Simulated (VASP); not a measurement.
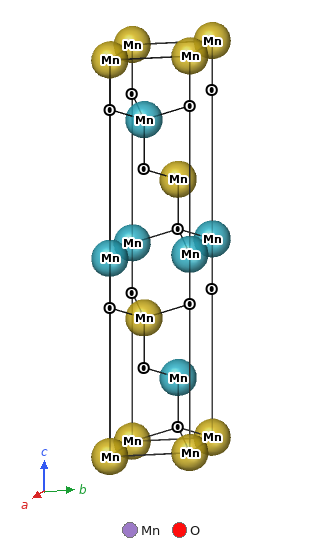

*MnO. Isosurfaces of the spin density at +0.5 (yellow) and −0.5 e/Å³ (cyan), seen slightly off an axis. Sticks mark near contacts.*

Space group F-43m; a generated structure, not necessarily the stable one; built by placing these elements on a known structure type; computed pressure about −5 GPa in this cell; spin-polarised.

These are results of VASP Kohn-Sham DFT of a periodic cell, PBEsol, DFT+U, VASP PAW PBE potentials, recommended in VASP, not measurements.

In a PAW calculation such maps are meaningful between the atoms, not at the nuclei.

Question: Which atoms carry the moments, and with what signs?

Answer: The spin density sits on Mn: +4.6 μB (×3) and −4.6 μB (×3) in one cell of 12 atoms: antiferromagnetic in this solution, which needn't be the ground state, with some nearest magnetic neighbours parallel and some opposed. The cell of the calculation (4 atoms) carries 0.0 μB of net spin moment.

The PBEsol+U single point behind this (4 atoms in its input) took 6.1 min (wall time) on one MPI rank of AMD EPYC 7R43 (Zen 3). Command: `mpirun -np 1 vasp_std > vasp.out`. The host was shared with other jobs, which can slow a run.
